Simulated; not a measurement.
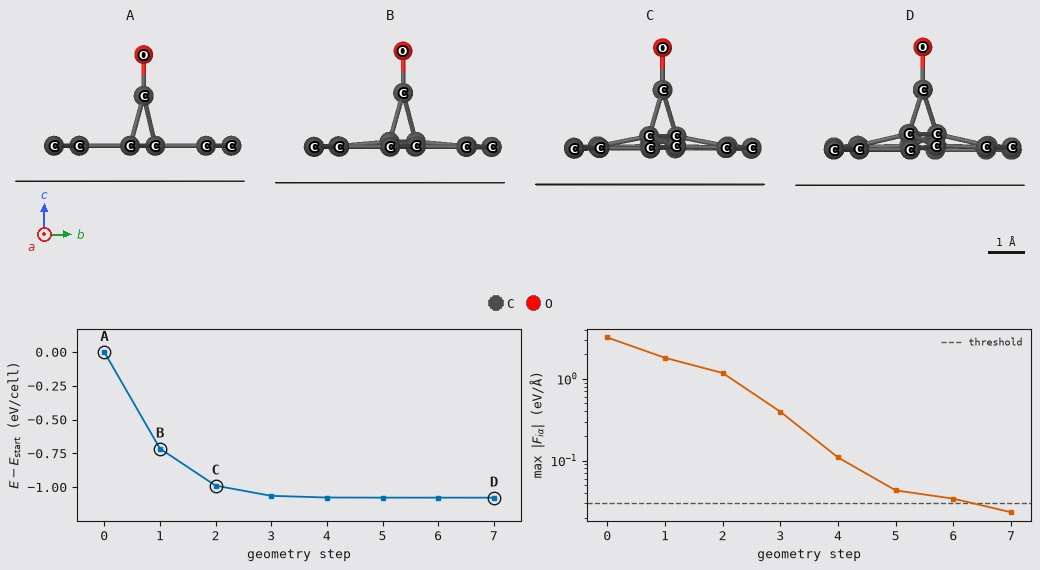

Frames of a relaxation of a slab of composition C19O, marked on the history of the run. A ball-and-stick model of the cell of the calculation, outlined in the plane, without the vacuum (origin shifted), seen along the a axis.

It is CO on graphene monolayer, set down by a guess. The run was meant to prepare an end point of a later path (molecule hop) calculation, from a guessed geometry; whether the relaxed structure still is that end point isn't judged here.

Level of theory: DFT PBE-D3(BJ), scalar-relativistic, plane waves, PAW. (plane-wave cutoff 420 eV; k-point mesh 2 × 2 × 1; occupations gaussian; smearing width 0.02 eV; no spin polarisation; atoms relaxed in a fixed cell; force threshold 0.03 eV/Å; at most 60 steps)

Describe the path.

The energy falls by 1.078 eV per cell of the calculation in 7 geometry steps. The largest force component goes from 3.2 to 0.023 eV/Å. The largest move relative to the structure's centre is that of a C atom, 0.34 Å at 14° to the normal (+c side). By element the largest moves are C 0.34 Å, O 0.22 Å. The cell stays as it was. Near-neighbour distances that change, for instance: C–C 1.424 → 1.588 Å, C–C 1.582 → 1.479 Å, C–C 1.561 → 1.476 Å, C–C 1.424 → 1.465 Å. Among the angles between lasting bonds that change: C–C–C 101.2° → 115.4°, C–C–C 101.9° → 115.2°, C–C–C 104.3° → 115.4°. Cost: 29 s on 1 thread of AMD EPYC 9R14 (Zen 4), on a shared host, peak memory 0.68 GiB. From step 0 to 1: C atoms move most (0.12 Å), energy −0.714 eV per cell of the calculation. From step 1 to 2: a C atom moves most (0.16 Å), energy −0.274 eV per cell of the calculation. From step 2 to 7: C atoms move most (0.07 Å), energy −89.0 meV per cell of the calculation.

```
step  E − E(0), meV/atom  largest force component, eV/Å
   0                0.00                         3.2014
   1              -35.72                         1.8052
   2              -49.43                         1.1783
   3              -53.20                         0.3955
   4              -53.82                         0.1091
   5              -53.87                         0.0432
   6              -53.87                         0.0342
   7              -53.88                         0.0233
```

Limits of the set-up: the periodic images lie only 7.4 Å apart, so the values are limited by the cell's size.
